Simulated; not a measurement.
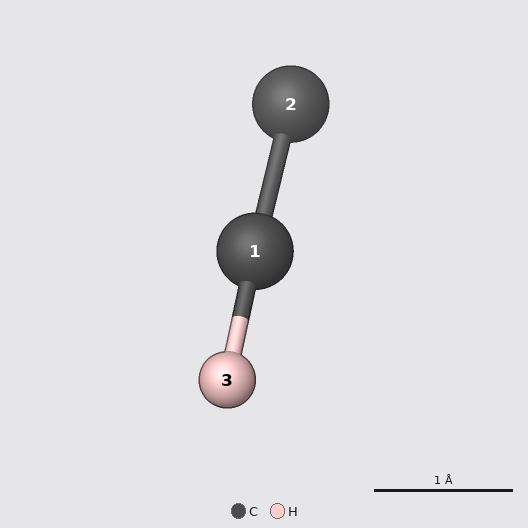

The picture comes from a calculation with the program.

The atoms are numbered. Charge 0, doublet. Geometry: a fixed input geometry, not necessarily a minimum.

Estimate the angles C2–C1–H3.

```json
{"angle": "C2–C1–H3", "degrees": "178.6"}
```
